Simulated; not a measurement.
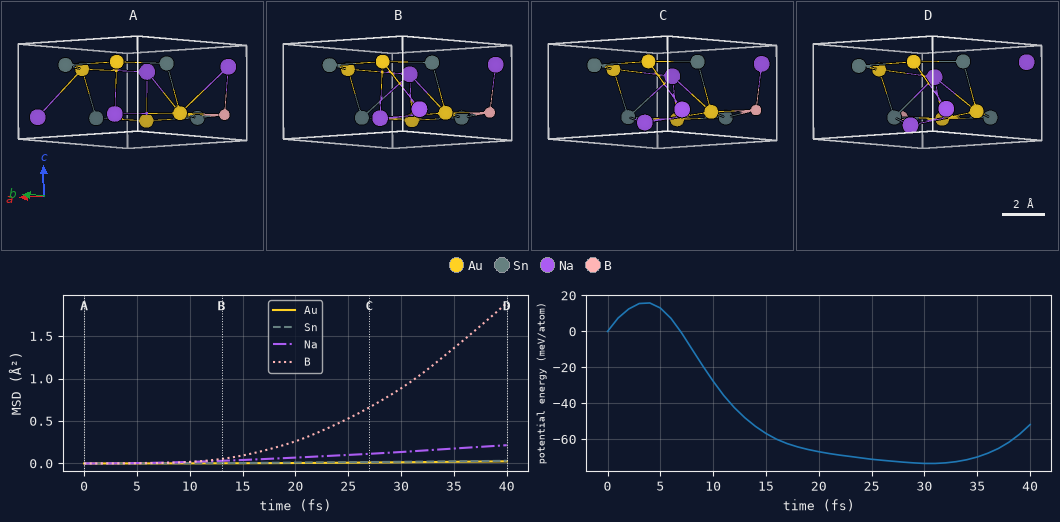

Molecular dynamics of a defect cell of composition Na4Sn4BAu4 (13 atoms in the cell), 40 fs long. Frames (A at 0 fs, B at 13 fs, C at 27 fs, D at 40 fs) and the history of the run. A ball-and-stick model of the simulation cell, seen from a free direction. Atoms that leave the cell re-enter on the other side. Bonds to atoms that aren't drawn are left out.

Method: DFT, PAW plane waves, PBE. Settings: plane-wave cutoff 420 eV; k-point mesh 2 × 2 × 3; Gaussian smearing 0.1 eV; Langevin thermostat (NVT); set temperature 1200 K; time step 1 fs.

What happens in this trajectory?

Over the second half the temperature averages 1524 K (spread ±94 K). The potential energy in the second half lies on average 68.7 meV per atom below the first frame. The first frame is far from relaxed (forces up to 5.6 eV/Å), so much of the motion is the structure settling. Root-mean-square distances from the starting positions over the second half, with the common drift of all atoms taken out: B 0.98 Å, Na 0.37 Å, Sn 0.14 Å, Au 0.12 Å. The run lasts only 40 fs, too short to tell vibration from diffusion.

Limits of the set-up: the k-point mesh is coarse for a cell with partly filled bands; the periodic images lie only 4.6 Å apart, so the values are limited by the cell's size.

Cost: 5 min on 2 threads of Arm Neoverse V2, with other jobs on the host, peak memory 0.81 GiB.
